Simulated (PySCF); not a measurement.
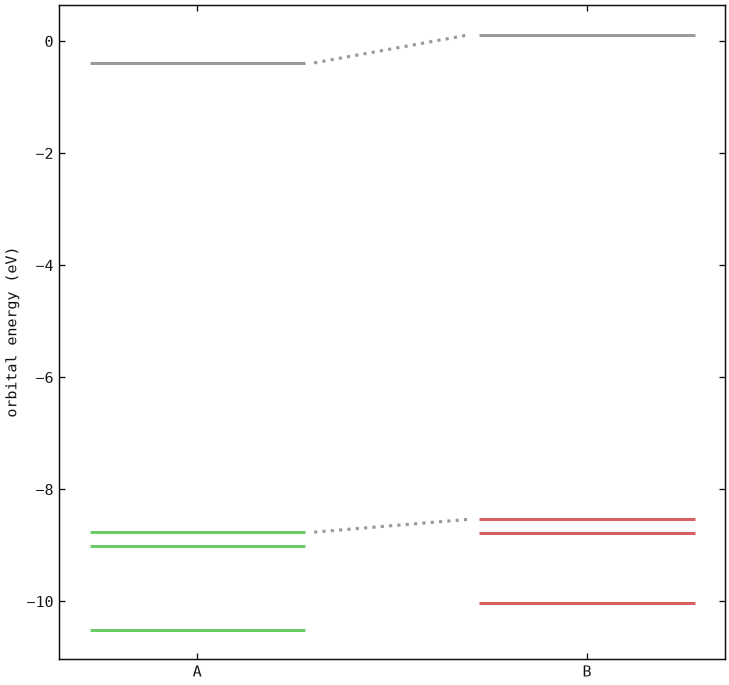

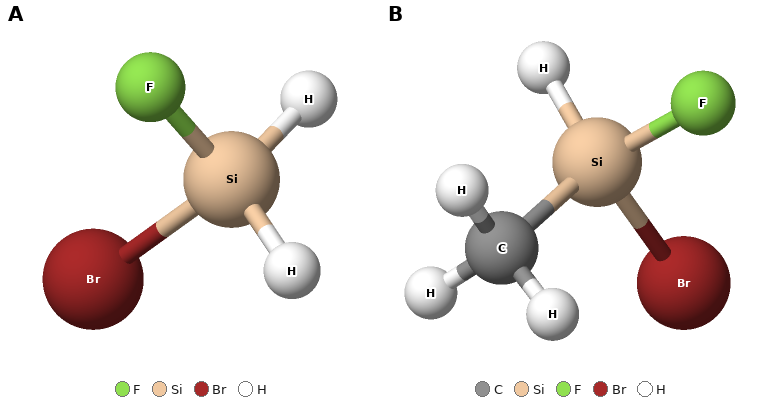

Related molecules: A is SiH₂BrF, SMILES F[SiH2]Br; B is CH₄BrFSi, SMILES C[Si@@H](F)Br. Frontier orbital energies, PBE0/def2-SVPD, PySCF, at a GFN2-xTB geometry (no frequency check); drawn are at most three filled levels and, in grey, the LUMO with any level within 0.03 eV of it; dotted lines join the HOMOs and the LUMOs.

> What does the change do to the frontier levels?

From A to B the HOMO rises by 0.23 eV and the LUMO rises by 0.50 eV, so the separation goes from 8.38 to 8.65 eV.

Caveats, for all or some of the runs: empty levels above zero depend strongly on the basis; spin-orbit coupling is left out, and with Br it can shift these levels and split any degenerate set; the tight-binding geometry is rougher than a DFT one and adds to the error.

Timing: of two timed runs behind this (TDDFT PBE0/def2-SVPD; inputs of 5 to 8 atoms), the shorter took 5.7 s of wall time and the longer 12 s, on one thread of Arm Neoverse V1. The hosts were shared with other jobs, which can slow a run.
